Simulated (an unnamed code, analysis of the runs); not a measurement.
# Scatterers in a linear Nb chain, part 4 of 5

Wanted: T(E), conductance and thermopower of the chain with each of a few defects.

unnamed code; DFT PBE, plane waves, PAW; relaxation of a chain's period (the session's first sound run).

So far, conductance of the junction (G₀): step 5 (transmission, 13 atoms, defect H set into the chain) 0.680. Also conductance of the lead as this run defines it (G₀): step 3 (bands of the perfect wire) 6.00.

**7. Relaxing the junction, 12 atoms, defect one Nb replaced by Tl**

This step: DFT PBE, plane waves, PAW; relaxation of a junction in a chain, ends held (unnamed code).

System of this step: linear Nb chain, one Nb replaced by Tl. The cell holds 12 atoms: 11 Nb and 1 Tl. Cell: a = 7.500 Å, b = 7.500 Å, c = 27.256 Å, α = 90.0°, β = 90.0°, γ = 90.0°. Regions: held atoms, 7 atoms (7 Nb); free atoms, 5 atoms (4 Nb and 1 Tl). Vacuum lies along a and b. The structure's axis is c.

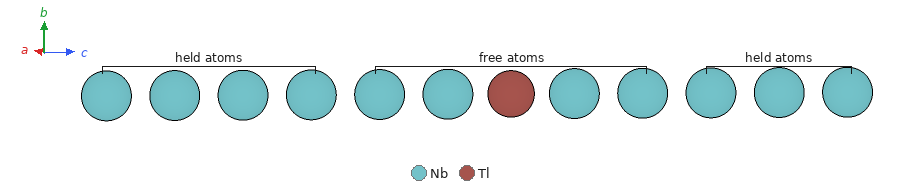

The cell of this step (niobium teal, thallium brown).

5 atoms at the defect are free to relax, while 7 stay where the perfect chain has them, so that the ends still repeat as a lead.

input.yaml reads:

```yaml
crystal:
  lattice:
    - [7.5, 0.0, 0.0]
    - [0.0, 7.5, 0.0]
    - [0.0, 0.0, 27.2555327604]
  atoms:
    - { symbol: Nb, position: [0.5, 0.5, 0.0] }
    - { symbol: Nb, position: [0.5, 0.5, 0.084378993] }
    - { symbol: Nb, position: [0.5, 0.5, 0.168757985] }
    - { symbol: Nb, position: [0.5, 0.5, 0.253136978] }
    - { symbol: Nb, position: [0.5, 0.5, 0.33751597] }
    - { symbol: Nb, position: [0.5, 0.5, 0.421894963] }
    - { symbol: Tl, position: [0.5, 0.5, 0.5] }
    - { symbol: Nb, position: [0.5, 0.5, 0.578105037] }
    - { symbol: Nb, position: [0.5, 0.5, 0.66248403] }
    - { symbol: Nb, position: [0.5, 0.5, 0.746863022] }
    - { symbol: Nb, position: [0.5, 0.5, 0.831242015] }
    - { symbol: Nb, position: [0.5, 0.5, 0.915621007] }
kpoints:
  mp_grid: { grid: [1, 1, 3] }
scf:
  occupations: { method: fermi_dirac, width: 0.05 }
hamiltonian:
  xc: pbe
relax:
  constraints: [{ sites: [0, 1, 2, 3, 9, 10, 11] }]
  f_tol: 0.03
  max_steps: 40
```

Command:

```sh
dft run input.yaml --threads 4 --pin off --max-ram 8192MiB --backend cpu --events-out ev --progress --plain --runs-dir out
```

Numbers of over 12 decimals in the logs are rounded to 6 here.

The program printed:

```text
[...]
Crystal: 12 atoms, lattice volume = 1533.124 Å³
Basis set: ecut = 420 eV, 29987 PW (Γ), exchange–correlation on 108×108×384 points (8 copies of the dense FFT grid, shifted against one another)
Bands: 94, of which v1, the nominal top of the filled ones, is band 78 counted from 1 (77 counted from 0)
Symmetry: 16 space group operations
[...]
k-points: 2 of 3
[...]
SCF iter   1: F=—  HF=-61479.042892 eV  |F-HF|=—  |Δ(HF+E_count)|=         —  Δρ=4.40e-2  dr2=5.12e2  ethr=1.77e-3  ⟨swp⟩=8.0  Hψ=820  notcnv=0
[...]
SCF iter  12: F=-61463.467915 eV  HF=-61463.467923 eV  |F-HF|=7.40e-6  |Δ(HF+E_count)|=   3.62e-6  Δρ=1.03e-5  dr2=8.98e-6  ethr=1.44e-8  ⟨swp⟩=5.0  Hψ=587  notcnv=0
SCF 1 converged in 12 iterations: F = -61463.467915 eV  dr2 = 8.98e-6
[...]
relax step   1: F+E_penalty+E_count = -61463.46791538 eV  Δ(F+E_penalty+E_count) = +0.000e0 eV  max|allowed force component| = 1.569e1 eV/Å  Δτ_max = 0.0000 Å  (12 SCF iters, dr2 threshold 2.25e-5 eV, accepted)
[...]
SCF iter   1: F=—  HF=-61468.257724 eV  |F-HF|=—  |Δ(HF+E_count)|=         —  Δρ=1.14e-2  dr2=9.41e0  ethr=3.10e-3  ⟨swp⟩=6.5  Hψ=574  notcnv=0
[...]
SCF iter   9: F=-61467.700268 eV  HF=-61467.700278 eV  |F-HF|=1.03e-5  |Δ(HF+E_count)|=   1.44e-7  Δρ=1.23e-5  dr2=1.33e-5  ethr=6.41e-8  ⟨swp⟩=3.0  Hψ=505  notcnv=0
SCF 2 converged in 9 iterations: F = -61467.700268 eV  dr2 = 1.33e-5
[...]
relax step   2: F+E_penalty+E_count = -61467.70026820 eV  Δ(F+E_penalty+E_count) = -4.232e0 eV  max|allowed force component| = 6.537e0 eV/Å  Δτ_max = 0.1958 Å  (9 SCF iters, dr2 threshold 1.00e-4 eV, accepted)
SCF iter   1: F=—  HF=-61469.139521 eV  |F-HF|=—  |Δ(HF+E_count)|=         —  Δρ=1.20e-2  dr2=1.07e1  ethr=3.10e-3  ⟨swp⟩=4.0  Hψ=446  notcnv=0
[...]
SCF iter   8: F=-61468.546580 eV  HF=-61468.546640 eV  |F-HF|=6.04e-5  |Δ(HF+E_count)|=   3.93e-5  Δρ=2.72e-5  dr2=7.16e-5  ethr=6.41e-8  ⟨swp⟩=5.0  Hψ=645  notcnv=0
SCF 3 converged in 8 iterations: F = -61468.546580 eV  dr2 = 7.16e-5
[...]
relax step   3: F+E_penalty+E_count = -61468.54658009 eV  Δ(F+E_penalty+E_count) = -8.463e-1 eV  max|allowed force component| = 2.615e0 eV/Å  Δτ_max = 0.1361 Å  (8 SCF iters, dr2 threshold 1.00e-4 eV, accepted)
[...]
relax step   4: F+E_penalty+E_count = -61468.57543123 eV  Δ(F+E_penalty+E_count) = -2.885e-2 eV  max|allowed force component| = 2.925e0 eV/Å  Δτ_max = 0.0827 Å  (9 SCF iters, dr2 threshold 1.00e-4 eV, accepted)
[...]
relax step   5: F+E_penalty+E_count = -61468.75675202 eV  Δ(F+E_penalty+E_count) = -1.813e-1 eV  max|allowed force component| = 2.347e-1 eV/Å  Δτ_max = 0.0515 Å  (8 SCF iters, dr2 threshold 1.00e-4 eV, accepted)
[...]
relax step   6: F+E_penalty+E_count = -61468.75828353 eV  Δ(F+E_penalty+E_count) = -1.532e-3 eV  max|allowed force component| = 5.263e-3 eV/Å  Δτ_max = 0.0058 Å  (7 SCF iters, dr2 threshold 3.44e-6 eV, accepted)
[...]
SCF iter   5: F=-61468.758285 eV  HF=-61468.758285 eV  |F-HF|=4.66e-8  |Δ(HF+E_count)|=   1.03e-8  Δρ=5.01e-7  dr2=4.86e-8  ethr=6.41e-11  ⟨swp⟩=4.5  Hψ=543  notcnv=0
SCF 7 converged in 5 iterations: F = -61468.758285 eV  dr2 = 4.86e-8
relax step   7: F+E_penalty+E_count = -61468.75828515 eV  Δ(F+E_penalty+E_count) = -1.613e-6 eV  max|allowed force component| = 5.795e-3 eV/Å  Δτ_max = 0.0000 Å  (5 SCF iters, accepted)
SCF converged after 5 iterations
Free energy (F): -61468.758285 eV
[...]
Internal energy: -61468.502189 eV  (E = F + TS)
E sigma→0 (E₀):  -61468.630237 eV
Entropy (-TS):   -0.256096 eV (-21.341 meV/atom)
Fermi energy:    -0.879198 eV
[...]
--- Forces (eV/Å), atoms counted from 1 ---
  atom   1  Nb     0.00000000    -0.00000000     0.00000000
  atom   2  Nb     0.00000000     0.00000000    -0.45885680
  atom   3  Nb     0.00000000     0.00000000     0.83145211
  atom   4  Nb     0.00000000     0.00000000    -3.80870227
  atom   5  Nb     0.00000000     0.00000000     0.00410155
  atom   6  Nb     0.00000000     0.00000000    -0.00579487
  atom   7  Tl     0.00000000     0.00000000     0.00000000
  atom   8  Nb     0.00000000     0.00000000     0.00579487
  atom   9  Nb     0.00000000     0.00000000    -0.00410155
  atom  10  Nb     0.00000000     0.00000000     3.80870227
  atom  11  Nb    -0.00000000     0.00000000    -0.83145211
  atom  12  Nb     0.00000000     0.00000000     0.45885680
  max |Σ_I F_I| component: 2.22e-16 eV/Å
--- Relaxed structure (7 steps of the walk, 7 accepted, 0 SCFs on fresh bases) ---
  F+E_penalty+E_count = -61468.75828515 eV   max|allowed force component| = 5.795e-3 eV/Å
  atoms:
    - { symbol: Nb, position: [0.5, 0.5, 0.0] }
    - { symbol: Nb, position: [0.5, 0.5, 0.084379] }
    - { symbol: Nb, position: [0.5, 0.5, 0.168757985] }
    - { symbol: Nb, position: [0.5, 0.5, 0.253136978] }
    - { symbol: Nb, position: [0.5, 0.5, 0.334261] }
    - { symbol: Nb, position: [0.5, 0.5, 0.408073] }
    - { symbol: Tl, position: [0.5, 0.5, 0.5] }
    - { symbol: Nb, position: [0.5, 0.5, 0.591927] }
    - { symbol: Nb, position: [0.5, 0.5, 0.665739] }
    - { symbol: Nb, position: [0.5, 0.5, 0.746863022] }
    - { symbol: Nb, position: [0.5, 0.5, 0.831242015] }
    - { symbol: Nb, position: [0.5, 0.5, 0.915621] }
```

The job ended after 26 s (4 threads of Intel Xeon Platinum 8375C at 2.90GHz (Ice Lake), shared host; peak memory 1.9 GiB; 94 s of CPU time).

Relaxation path:

```tsv
step	energy less that of the first step (eV)	largest force component (eV/Å)
1	0.0000	15.6922
2	-4.2324	6.5366
3	-5.0787	2.6148
4	-5.1075	2.9254
5	-5.2888	0.2347
6	-5.2904	0.0053
7	-5.2904	0.0058
```

Forces are held to the 16 operations that the run works with; a distortion that breaks them can't arise in this run.

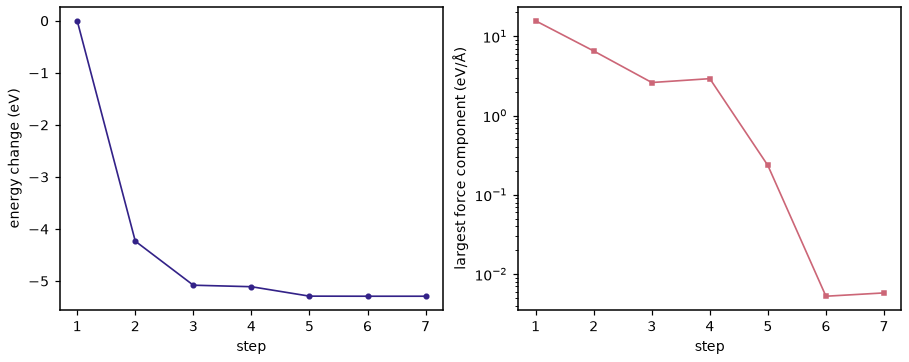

Energy and largest force along the relaxation.

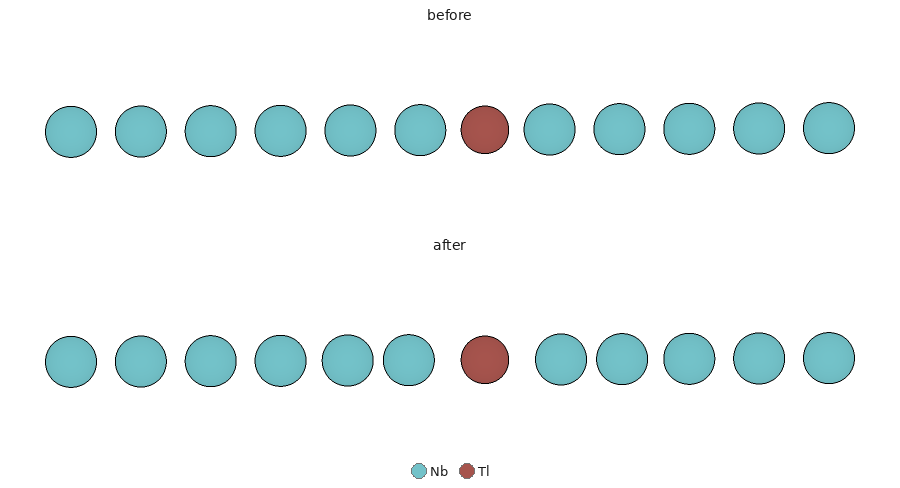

The structure before and after the relaxation, drawn at the same scale.

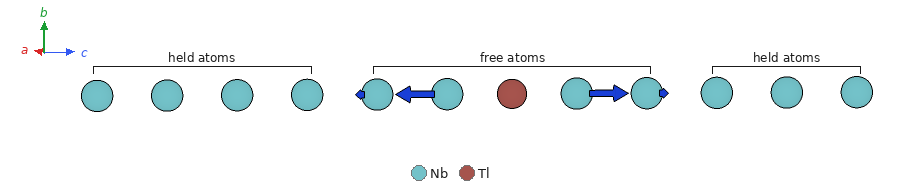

Displacements in the relaxation, exaggerated; the longest in the cell stands for 0.38 Å.

The atoms that moved most (Å):

```tsv
atom	dx	dy	dz	length
Nb6	0.000	0.000	-0.377	0.377
Nb8	0.000	0.000	0.377	0.377
Nb5	0.000	0.000	-0.089	0.089
Nb9	0.000	0.000	0.089	0.089
```

This step gave:

- energy at zero smearing: -61468.6302 eV

The largest force component on a free atom ends at 0.006 eV/Å, under the limit of 0.03. Tl ends nearest to Nb at 2.51 Å and Nb at 2.51 Å.

**8. Transmission between the leads, 12 atoms, defect one Nb replaced by Tl**

This step: DFT PBE, plane waves, PAW; transmission of a junction in a chain (unnamed code).

The transmission is computed for this geometry in the same way.

input.yaml reads:

```yaml
crystal:
  lattice:
    - [7.5, 0.0, 0.0]
    - [0.0, 7.5, 0.0]
    - [0.0, 0.0, 27.2555327604]
  atoms:
    - { symbol: Nb, position: [0.5, 0.5, 0.0] }
    - { symbol: Nb, position: [0.5, 0.5, 0.084378993] }
    - { symbol: Nb, position: [0.5, 0.5, 0.168757985] }
    - { symbol: Nb, position: [0.5, 0.5, 0.253136978] }
    - { symbol: Nb, position: [0.5, 0.5, 0.3342611666] }
    - { symbol: Nb, position: [0.5, 0.5, 0.4080729102] }
    - { symbol: Tl, position: [0.5, 0.5, 0.5] }
    - { symbol: Nb, position: [0.5, 0.5, 0.5919270898] }
    - { symbol: Nb, position: [0.5, 0.5, 0.6657388334] }
    - { symbol: Nb, position: [0.5, 0.5, 0.746863022] }
    - { symbol: Nb, position: [0.5, 0.5, 0.831242015] }
    - { symbol: Nb, position: [0.5, 0.5, 0.915621007] }
kpoints:
  mp_grid: { grid: [1, 1, 5] }
scf:
  occupations: { method: fermi_dirac, width: 0.05 }
hamiltonian:
  xc: pbe
output:
  transmission:
    e_range: [-2, 2]
    de: 0.035
    kmesh: [1, 1]
    reduced_basis: true
    leads: [[11, 0]]
  dos: { projected: true, e_range: [-4, 3] }
  write_potential: true
  write_density: true
  volumetric_format: npy
```

The program printed:

```text
[...]
Crystal: 12 atoms, lattice volume = 1533.124 Å³
Basis set: ecut = 420 eV, 29987 PW (Γ)
Bands: 94, of which v1, the nominal top of the filled ones, is band 78 counted from 1 (77 counted from 0)
Symmetry: 16 space group operations
[...]
k-points: 3 of 5
[...]
SCF iter   1: F=—  HF=-61471.280729 eV  |F-HF|=—  |Δ(HF+E_count)|=         —  Δρ=2.24e-2  dr2=1.65e2  ethr=1.77e-3  ⟨swp⟩=13.0  Hψ=1222  notcnv=0
[...]
SCF iter  14: F=-61468.753110 eV  HF=-61468.753110 eV  |F-HF|=2.62e-8  |Δ(HF+E_count)|=   1.74e-8  Δρ=6.05e-7  dr2=3.47e-8  ethr=6.41e-11  ⟨swp⟩=2.7  Hψ=520  notcnv=0
SCF 1 converged in 14 iterations: F = -61468.753110 eV  dr2 = 3.47e-8
[...]
transmission: 34 of 204 steps passed
transmission: 68 of 204 steps passed
[...]
transmission: 204 of 204 steps passed
[...]
SCF converged after 14 iterations
Free energy (F): -61468.753110 eV
[...]
Internal energy: -61468.485511 eV  (E = F + TS)
E sigma→0 (E₀):  -61468.619310 eV
Entropy (-TS):   -0.267599 eV (-22.300 meV/atom)
Fermi energy:    -0.877335 eV
[...]
--- Band table (eV) ---
  k-point 0: bands = [... 74 lower, -1.2441, -1.1179, -1.0723, -0.8932, -0.8487, -0.8335, -0.5959, -0.5577, ... 12 higher]
  k-point 1: bands = [... 74 lower, -1.1498, -1.1176, -1.0724, -0.8937, -0.8487, -0.8313, -0.5953, -0.5577, ... 12 higher]
  k-point 2: bands = [... 74 lower, -0.9745, -0.9745, -0.9375, -0.8945, -0.8485, -0.8248, -0.5943, -0.5807, ... 12 higher]
--- Transmission ---
  basis      : 497 plane waves across, 34 finite elements along
  points     : 1, standing for a mesh of 1 x 1
[...]
filled         : 19.4 meV under the level at which it is neutral
    channels       : 6.000000e0 a spin
[...]
junction   : crystal 0 to crystal 0, 0.45 to 25.41 Å
    transmission   : 1.679560e0 a spin
[...]
conductance    : 2.3240e14 S/m² at 300 K (2.3251e14 on every other energy)
[...]
resistance     : 3.0930e-3 Ω µm² beyond half of each lead's own
```

Run time: 38 s. Hardware: 4 threads; peak memory 2.5 GiB; 2.3 min of CPU time.

Numbers from this step:

* energy at zero smearing: -61468.6193 eV
* transmission at the energy nearest the Fermi level, one spin: 1.680
* step of the lead's Hamiltonian: 13 meV
* conductance of the junction: 1.687 G₀

The transmission, one spin by energy, zero at the Fermi level:

```tsv
energy (eV)	transmission, one spin
-2.000	0.595
-1.790	0.377
-1.615	0.164
-1.405	0.791
-1.195	1.14
-0.985	1.21
-0.810	1.19
-0.600	1.22
-0.390	1.32
-0.215	1.46
-0.005	1.68
0.205	1.96
0.415	2.30
0.590	2.55
0.695	2.61
0.800	2.54
1.010	2.01
1.185	1.49
1.395	1.07
1.605	0.840
1.815	0.708
```

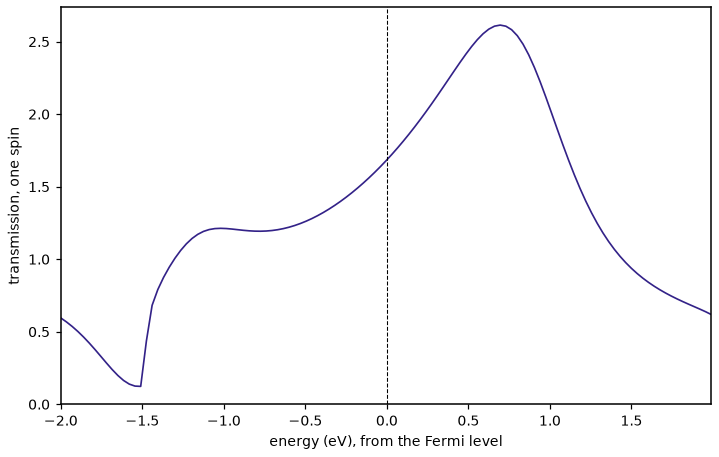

Transmission, one spin against energy.

The open channels of the lead, one spin by energy, zero at the Fermi level:

```tsv
energy (eV)	open channels of the lead, one spin
-2.000	3
-1.510	3
-0.985	4
-0.495	4
-0.005	6
0.485	6
1.010	6
1.500	6
```

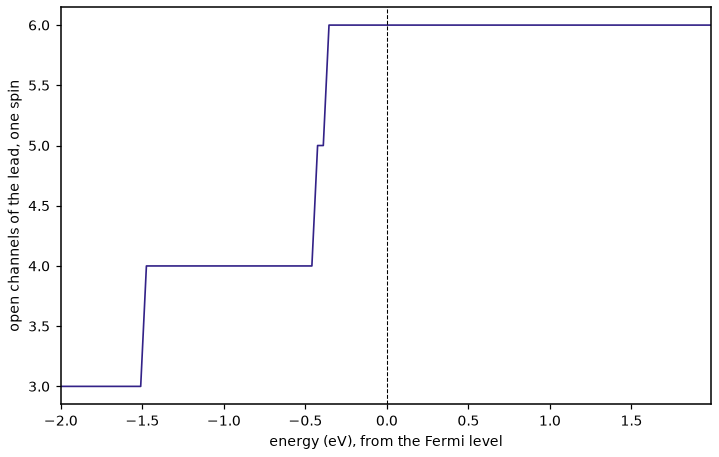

Open channels of the lead, one spin against energy.

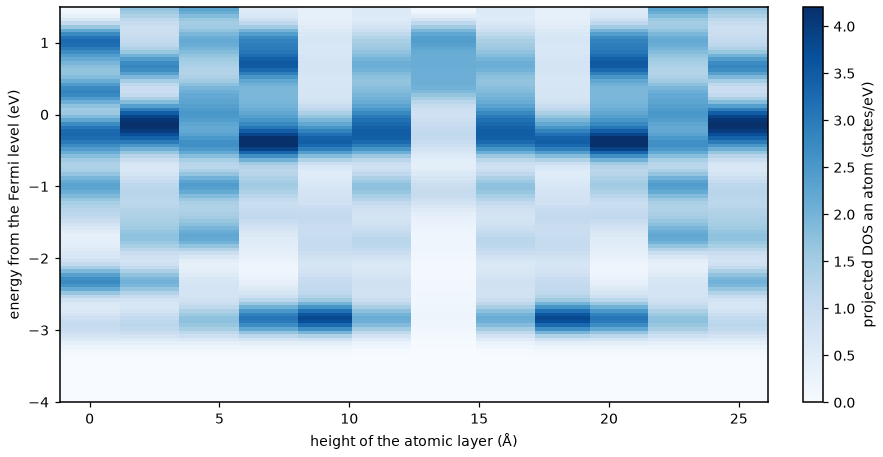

Projected DOS an atom over height of the atomic layer and energy from the Fermi level. Layers: Nb Nb Nb Nb Nb Nb Tl Nb Nb Nb Nb Nb (hydrogen named only where alone); broadened by a Gaussian of 0.15 eV, since few k-points sample the long cell.

The conductance is 1.69 G₀, with 6 channels a spin open in the lead. The lead's Hamiltonian steps by 13.0 meV, which the program lets pass, though it counts in the error estimate.

**9. Landauer integrals, 12 atoms**

This step: Landauer integrals over the computed T(E), interpolated linearly between its energies (analysis of the runs above).

This step gave:

```
conductance at 300 K, interpolated from T(E) : 1.687 G₀
thermopower at 300 K                         : -5.246 μV/K
Lorenz number over L0                        : 1.001
```

T(E) held rigid; rough near sharp steps of T(E). Table of conductance at 300 K by shift of the leads' level:

```tsv
shift of the leads' level (eV)	conductance at 300 K (G₀)
-1.50	0.310
-1.25	1.07
-1.00	1.21
-0.75	1.20
-0.50	1.26
-0.25	1.43
0.00	1.69
0.25	2.03
0.50	2.43
0.75	2.58
1.00	2.04
1.25	1.34
1.50	0.941
```

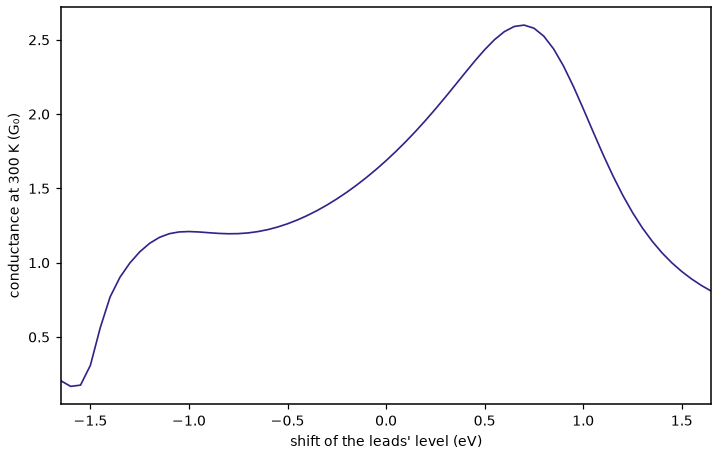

Conductance at 300 K, plotted against shift of the leads' level.

(Continued in part 5 of 5.)

[Logs are printed without paths, hosts, clocks, repeated set-up lines and the standing remarks that a program may print on its own settings, such as how far it seeks lower states.]

[Hosts, paths, dates, database ids (printed as entryN), source tags and the programs' standing remarks are cut or masked in the printed files.]
